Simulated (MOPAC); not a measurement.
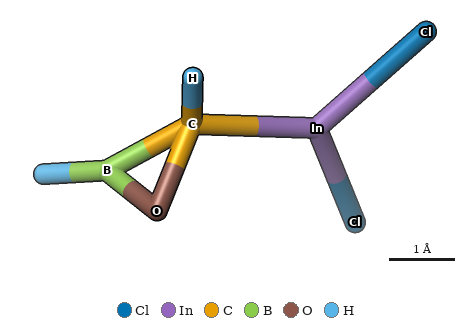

Figure 1. The structure as given in the input (stick view, seen at a tilt). Sticks mark near contacts. Bond lengths as drawn: B–C 1.57 Å, B–H 1.16 Å, B–O 1.37 Å, Cl–In 2.34 Å, C–H 1.08 Å, C–In 2.14 Å and C–O 1.52 Å.

# CH₂BCl₂InO: frequency calculation (part 1 of 2)

CH₂BCl₂InO, SMILES [Cl][In]([Cl])[CH]1BO1, computed with PM6-D3H4, closed shell, dispersion D3H4 (MOPAC 23.2.5).

The geometry was optimised with PM6-D3H4.

The input (calc.mop):
```
THERMO(298,398,100) FORCE PM6-D3H4 THREADS=1 AUX(PRECISION=6)
PM6-D3H4 frequencies

Cl    -0.820501 +1    -3.003600 +1     0.712166 +1
In     0.700970 +1    -1.233504 +1     0.487379 +1
Cl     2.919431 +1    -1.814745 +1     0.975129 +1
C      0.172567 +1     0.729858 +1    -0.185033 +1
B     -1.186254 +1     1.213844 +1    -0.816582 +1
O     -1.005666 +1     1.363664 +1     0.530590 +1
H      1.050473 +1     1.361144 +1    -0.139157 +1
H     -1.903557 +1     1.375916 +1    -1.717163 +1
```

Hardware: 1 thread of Arm Neoverse N1, 16 GiB of memory available, shared host.

Command:
```bash
mopac calc.mop
```

What the program printed:
```
MOPAC v23.2.5
PM6-D3H4 CALCULATION RESULTS

 *  PM6-D3H4   - CORRECT DISPERSION AND HYDROGEN BOND TERMS USING THE D3H4 METHOD
 *  FORCE      - FORCE CALCULATION SPECIFIED
 *  THREADS=1  - MULTI-THREADING NOT USED
 *  AUX        - OUTPUT AUXILIARY INFORMATION
 *  THERMO     - THERMODYNAMIC QUANTITIES TO BE CALCULATED
THERMO(298,398,100) FORCE PM6-D3H4 THREADS=1 AUX(PRECISION=6)
 PM6-D3H4 frequencies

   ATOM   CHEMICAL          X               Y               Z
  NUMBER   SYMBOL      (ANGSTROMS)     (ANGSTROMS)     (ANGSTROMS)

     1      Cl         -0.82050100  *  -3.00360000  *   0.71216600  *
     2      In          0.70097000  *  -1.23350400  *   0.48737900  *
     3      Cl          2.91943100  *  -1.81474500  *   0.97512900  *
     4       C          0.17256700  *   0.72985800  *  -0.18503300  *
     5       B         -1.18625400  *   1.21384400  *  -0.81658200  *
     6       O         -1.00566600  *   1.36366400  *   0.53059000  *
     7       H          1.05047300  *   1.36114400  *  -0.13915700  *
     8       H         -1.90355700  *   1.37591600  *  -1.71716300  *

          CARTESIAN COORDINATES

    NO.       ATOM           X           Y           Z

     1        Cl         -0.8205     -3.0036      0.7122
     2        In          0.7010     -1.2335      0.4874
     3        Cl          2.9194     -1.8147      0.9751
     4         C          0.1726      0.7299     -0.1850
     5         B         -1.1863      1.2138     -0.8166
     6         O         -1.0057      1.3637      0.5306
     7         H          1.0505      1.3611     -0.1392
     8         H         -1.9036      1.3759     -1.7172

           Empirical Formula: C H2 O Cl2 In B  =     8 atoms

      MOLECULAR POINT GROUP   :   C1

      RHF CALCULATION, NO. OF DOUBLY OCCUPIED LEVELS = 16

          HEAT OF FORMATION =     -55.142937 KCALS/MOLE

          CARTESIAN COORDINATE DERIVATIVES

   NUMBER  ATOM         X            Y            Z

     1      Cl     -0.013613    -0.004270     0.001048
     2      In      0.027307    -0.006433    -0.002679
     3      Cl     -0.009085     0.004725     0.003793
     4       C     -0.000951     0.009576     0.007980
     5       B     -0.022772    -0.010626     0.015441
     6       O     -0.005065    -0.012617    -0.013752
     7       H      0.019678     0.003109    -0.001571
     8       H      0.004502     0.016536    -0.010260

 DIPOLE           X         Y         Z       TOTAL
 POINT-CHG.     2.008    -3.941     2.608     5.134
 HYBRID        -0.260     0.898    -1.250     1.561
 SUM            1.748    -3.043     1.358     3.763

          GRADIENT NORM =   0.05759

          MOLECULAR WEIGHT =  226.56

          ROTATIONAL CONSTANTS IN CM(-1)

          A =    0.06042313   B =    0.03528086   C =    0.02319527

           PRINCIPAL MOMENTS OF INERTIA IN UNITS OF 10**(-40)*GRAM-CM**2

          A =      463.2788   B =      793.4260   C =     1206.8303

          ORIENTATION OF MOLECULE IN FORCE CALCULATION

    NO.       ATOM         X         Y         Z

     1         Cl      -2.2989    0.1392    0.0390
     2         In       0.0460    0.1392    0.0390
     3         Cl       0.9999    2.2811    0.0390
     4          C       1.2497   -1.6301    0.1210
     5          B       0.7940   -3.1097    0.4082
     6          O       0.8951   -2.7016   -0.8930
     7          H       2.2915   -1.3456    0.0491
     8          H       0.5372   -3.9874    1.1262

    FIRST DERIVATIVES WILL BE USED IN THE CALCULATION OF SECOND DERIVATIVES

          ESTIMATED TIME TO COMPLETE CALCULATION =        0.75 SECONDS

    FOR POINT-GROUP C1   THERE ARE   1 UNIQUE SYMMETRY FUNCTIONS.

 STEP:   1 TIME =     0.02 SECS, INTEGRAL =      0.02 TIME LEFT: 172799.97
 STEP:   2 TIME =     0.02 SECS, INTEGRAL =      0.03 TIME LEFT: 172799.95
 STEP:   3 TIME =     0.02 SECS, INTEGRAL =      0.05 TIME LEFT: 172799.94
 STEP:   4 TIME =     0.02 SECS, INTEGRAL =      0.06 TIME LEFT: 172799.92
 STEP:   5 TIME =     0.02 SECS, INTEGRAL =      0.08 TIME LEFT: 172799.91
 STEP:   6 TIME =     0.02 SECS, INTEGRAL =      0.09 TIME LEFT: 172799.89
 STEP:   7 TIME =     0.02 SECS, INTEGRAL =      0.11 TIME LEFT: 172799.88
 STEP:   8 TIME =     0.01 SECS, INTEGRAL =      0.12 TIME LEFT: 172799.87
 STEP:   9 TIME =     0.01 SECS, INTEGRAL =      0.12 TIME LEFT: 172799.86
 STEP:  10 TIME =     0.02 SECS, INTEGRAL =      0.14 TIME LEFT: 172799.84
 STEP:  11 TIME =     0.01 SECS, INTEGRAL =      0.15 TIME LEFT: 172799.84
 STEP:  12 TIME =     0.01 SECS, INTEGRAL =      0.16 TIME LEFT: 172799.83
 STEP:  13 TIME =     0.02 SECS, INTEGRAL =      0.17 TIME LEFT: 172799.81
 STEP:  14 TIME =     0.02 SECS, INTEGRAL =      0.19 TIME LEFT: 172799.80
 STEP:  15 TIME =     0.02 SECS, INTEGRAL =      0.20 TIME LEFT: 172799.78
 STEP:  16 TIME =     0.02 SECS, INTEGRAL =      0.22 TIME LEFT: 172799.77
 STEP:  17 TIME =     0.02 SECS, INTEGRAL =      0.23 TIME LEFT: 172799.75
 STEP:  18 TIME =     0.02 SECS, INTEGRAL =      0.25 TIME LEFT: 172799.73
 STEP:  19 TIME =     0.02 SECS, INTEGRAL =      0.27 TIME LEFT: 172799.72
 STEP:  20 TIME =     0.01 SECS, INTEGRAL =      0.27 TIME LEFT: 172799.71
 STEP:  21 TIME =     0.01 SECS, INTEGRAL =      0.28 TIME LEFT: 172799.70
 STEP:  22 TIME =     0.01 SECS, INTEGRAL =      0.29 TIME LEFT: 172799.70
 STEP:  23 TIME =     0.02 SECS, INTEGRAL =      0.30 TIME LEFT: 172799.68
 STEP:  24 TIME =     0.02 SECS, INTEGRAL =      0.32 TIME LEFT: 172799.66

(To convert to Hartree/Bohr^2, multiply by (10^(-21) x N x a0^2)/(4.184 x 627.51) =  0.0642)

           FORCE MATRIX IN MILLIDYNES/ANGSTROM

                 Cl  1      In  2      Cl  3       C  4       B  5       O  6
 ------------------------------------------------------------------------------
    Cl    1   3.029919
    In    2   2.927849   6.578004
    Cl    3   0.121402   2.941198   3.039595
     C    4   0.085033   2.104417   0.083662   9.230720
     B    5   0.055810   0.456960   0.044743   4.317494  13.296350
     O    6   0.041485   0.318050   0.040662   3.660386   6.570599   8.453826
     H    7   0.026565   0.418185   0.016014   3.598979   0.366330   0.578783
     H    8   0.007693   0.031880   0.007382   0.219273   4.623594   0.307885

                  H  7       H  8
 ------------------------------
     H    7   4.189538
     H    8   0.021626   4.777350

          HEAT OF FORMATION =     -55.142937 KCALS/MOLE

          ZERO POINT ENERGY      21.016 KCAL/MOL

           NORMAL COORDINATE ANALYSIS (Total motion = 1 Angstrom)

   Root No.       1         2         3         4         5         6         7         8

                 1 A       2 A       3 A       4 A       5 A       6 A       7 A       8 A

                  21.0      63.7      89.6      92.6     240.6     248.6     413.8     449.1

           1   -0.0055   -0.0418   -0.0088   -0.0442    0.0149    0.0031    0.2395    0.3010
           2    0.0096    0.1038   -0.0369   -0.1947    0.0066    0.0089    0.0005   -0.0004
           3    0.0130    0.0100   -0.0919    0.0426    0.0124   -0.0037   -0.0005    0.0003
           4   -0.0052   -0.0426   -0.0101   -0.0466    0.0085    0.0010   -0.0368   -0.1344
           5   -0.0030   -0.0199    0.0069    0.0553   -0.0258   -0.0240    0.0503   -0.1045
           6    0.0169   -0.0068    0.0769   -0.0379   -0.0289    0.0071    0.0030   -0.0002
           7    0.0063    0.0503    0.0467    0.2070   -0.0128   -0.0093   -0.0868    0.1412
           8   -0.0082   -0.0598   -0.0189   -0.0605   -0.0278   -0.0320   -0.1856    0.3181
           9   -0.0565    0.0094   -0.0910    0.0425    0.0132   -0.0033   -0.0010   -0.0000
          10   -0.0263    0.0483    0.0182   -0.0331    0.0255    0.1037   -0.1373    0.0005
          11   -0.0152    0.0415    0.0229    0.0734    0.0411    0.0667    0.0548    0.0132
          12    0.0882   -0.0161   -0.0540    0.0291    0.1630   -0.0618   -0.0240   -0.0008
          13   -0.0817    0.1791    0.0938   -0.0409    0.0521   -0.0986    0.0109   -0.0110
          14   -0.0312    0.0095    0.0004    0.0786   -0.0044    0.1528    0.0295    0.0217
          15   -0.0830    0.0162   -0.0564    0.0342   -0.0157    0.0240    0.0057    0.0032
          16    0.1235    0.1108   -0.1028    0.0333   -0.1340    0.0081    0.0222   -0.0037
          17    0.0567    0.0002    0.0569    0.0501    0.2127    0.0516   -0.0178    0.0157
          18   -0.0400    0.0075   -0.0530    0.0307    0.0379   -0.0033   -0.0097   -0.0002
          19   -0.0137    0.0270    0.0058   -0.0304    0.0358    0.1021   -0.1298   -0.0139
          20   -0.0162    0.1190    0.0390    0.0772    0.0058    0.0381    0.0728    0.0560
          21    0.2679   -0.0432   -0.1805    0.0853    0.1513   -0.1040    0.0506   -0.0160
          22   -0.2001    0.2730    0.2236   -0.0818    0.1910   -0.3035    0.1176   -0.0549
          23   -0.0794   -0.0034   -0.0386    0.0911   -0.1407    0.2591    0.0217    0.0378
          24   -0.1842    0.0340   -0.0577    0.0347   -0.1334    0.0801    0.0335    0.0069

   Root No.       9        10        11        12        13        14        15        16

                 9 A      10 A      11 A      12 A      13 A      14 A      15 A      16 A

                 558.5     731.6     765.8     841.1     898.1     993.1    1137.2    1466.9

           1    0.0192    0.0003    0.0007    0.0021    0.0003   -0.0005    0.0003   -0.0000
           2    0.0006    0.0003    0.0004   -0.0004    0.0002    0.0006   -0.0004   -0.0001
           3    0.0005    0.0003   -0.0002   -0.0002   -0.0003   -0.0003   -0.0000    0.0001
           4   -0.0231   -0.0028   -0.0030   -0.0011   -0.0033    0.0003    0.0016   -0.0005
           5    0.0272    0.0026    0.0016    0.0019    0.0028   -0.0026    0.0002    0.0009
           6   -0.0031   -0.0003    0.0006   -0.0003    0.0007    0.0012    0.0001   -0.0002
           7   -0.0051   -0.0000    0.0002   -0.0002   -0.0000    0.0004   -0.0002   -0.0001
           8   -0.0154   -0.0004   -0.0003   -0.0015   -0.0000   -0.0000   -0.0003    0.0003
           9    0.0009    0.0002   -0.0002   -0.0002   -0.0003   -0.0005   -0.0000    0.0000
          10    0.2129    0.0347    0.0492   -0.0001   -0.0033    0.0311    0.0483   -0.0381
          11   -0.0940   -0.0086   -0.0107   -0.0513   -0.0680    0.1992   -0.0245   -0.1645
          12    0.0407    0.0902   -0.0271   -0.0734   -0.0843   -0.0654   -0.0307   -0.0260
          13    0.0048   -0.0051   -0.1077   -0.0593    0.0545   -0.0122   -0.0132    0.0450
          14   -0.0833    0.0216    0.0433   -0.1224    0.0107   -0.1068   -0.0098    0.1552
          15   -0.0171   -0.0624    0.0183   -0.0074    0.0655   -0.1317   -0.0020   -0.2006
          16   -0.0238   -0.0193    0.0148    0.0380   -0.0107   -0.0236   -0.0299    0.0020
          17   -0.0222   -0.0430   -0.0089    0.0969    0.0404   -0.0487   -0.0199   -0.0022
          18    0.0184   -0.0599    0.0051    0.0473   -0.0213    0.1083   -0.0023    0.1688
          19    0.1820    0.0531    0.0827   -0.0410    0.1023    0.1533   -0.1566   -0.0707
          20   -0.0967   -0.0870   -0.1192    0.0747   -0.3159   -0.1985    0.7349   -0.0257
          21   -0.1403    0.1561    0.1006   -0.1691    0.5267    0.3571    0.4167    0.0007
          22   -0.2627    0.2005    0.5579    0.1400   -0.1096   -0.0538    0.0109    0.0741
          23   -0.1130    0.3471   -0.2605    0.1610    0.0476    0.0163   -0.0204    0.2465
          24   -0.1448    0.4042   -0.1139    0.4128    0.0540    0.0029   -0.0042   -0.2002

   Root No.      17        18

                17 A      18 A

                2715.5    2974.0

           1    0.0000    0.0000
           2   -0.0000    0.0000
           3   -0.0000   -0.0000
           4   -0.0003   -0.0000
           5    0.0002    0.0000
           6    0.0000    0.0000
           7   -0.0000    0.0000
           8   -0.0000   -0.0000
           9   -0.0000   -0.0000
          10   -0.0670    0.0015
          11   -0.0202    0.0061
          12    0.0040    0.0005
          13   -0.0018   -0.0204
          14   -0.0010   -0.0700
          15   -0.0018    0.0603
          16   -0.0017    0.0000
          17   -0.0016    0.0004
          18    0.0003   -0.0067
          19    0.8796    0.0090
          20    0.2551    0.0036
          21   -0.0413   -0.0001
          22   -0.0029    0.1943
          23   -0.0033    0.6650
          24    0.0062   -0.5468

           MASS-WEIGHTED COORDINATE ANALYSIS (NORMAL COORDINATES)

   Root No.       1         2         3         4         5         6         7         8

                 1 A       2 A       3 A       4 A       5 A       6 A       7 A       8 A

                  21.0      63.7      89.6      92.6     240.6     248.6     413.8     449.1

           1   -0.0345   -0.1957   -0.0375   -0.1278    0.0671    0.0189    0.6873    0.5439
           2    0.0601    0.4858   -0.1569   -0.5626    0.0296    0.0545    0.0015   -0.0007
           3    0.0814    0.0466   -0.3908    0.1231    0.0557   -0.0228   -0.0014    0.0006
           4   -0.0582   -0.3588   -0.0775   -0.2425    0.0685    0.0110   -0.1900   -0.4372
           5   -0.0334   -0.1673    0.0527    0.2874   -0.2089   -0.2652    0.2598   -0.3400
           6    0.1904   -0.0572    0.5886   -0.1969   -0.2345    0.0780    0.0157   -0.0007
           7    0.0398    0.2354    0.1987    0.5984   -0.0575   -0.0571   -0.2491    0.2551
           8   -0.0515   -0.2799   -0.0806   -0.1749   -0.1253   -0.1965   -0.5327    0.5748
           9   -0.3547    0.0441   -0.3870    0.1227    0.0597   -0.0205   -0.0028   -0.0000
          10   -0.0959    0.1315    0.0450   -0.0557    0.0669    0.3704   -0.2294    0.0005
          11   -0.0557    0.1130    0.0566    0.1234    0.1077    0.2383    0.0915    0.0138
          12    0.3223   -0.0438   -0.1337    0.0489    0.4273   -0.2207   -0.0401   -0.0009
          13   -0.2830    0.4628    0.2202   -0.0652    0.1295   -0.3343    0.0172   -0.0109
          14   -0.1081    0.0245    0.0009    0.1255   -0.0109    0.5178    0.0467    0.0217
          15   -0.2874    0.0418   -0.1323    0.0546   -0.0391    0.0813    0.0091    0.0032
          16    0.5205    0.3481   -0.2936    0.0646   -0.4055    0.0335    0.0428   -0.0045
          17    0.2391    0.0008    0.1625    0.0972    0.6436    0.2127   -0.0342    0.0191
          18   -0.1684    0.0235   -0.1513    0.0595    0.1148   -0.0138   -0.0188   -0.0003
          19   -0.0145    0.0213    0.0041   -0.0148    0.0272    0.1056   -0.0628   -0.0042
          20   -0.0171    0.0939    0.0280    0.0376    0.0044    0.0394    0.0352    0.0171
          21    0.2835   -0.0340   -0.1294    0.0416    0.1149   -0.1076    0.0245   -0.0049
          22   -0.2118    0.2154    0.1603   -0.0399    0.1451   -0.3140    0.0569   -0.0167
          23   -0.0840   -0.0027   -0.0277    0.0444   -0.1069    0.2681    0.0105    0.0115
          24   -0.1949    0.0269   -0.0414    0.0169   -0.1013    0.0829    0.0162    0.0021

   Root No.       9        10        11        12        13        14        15        16

                 9 A      10 A      11 A      12 A      13 A      14 A      15 A      16 A

                 558.5     731.6     765.8     841.1     898.1     993.1    1137.2    1466.9
```

Time and hardware: the MOPAC run behind this (8 atoms in its input) took 0.42 s on one thread of Arm Neoverse N1. The machine was shared with other jobs.
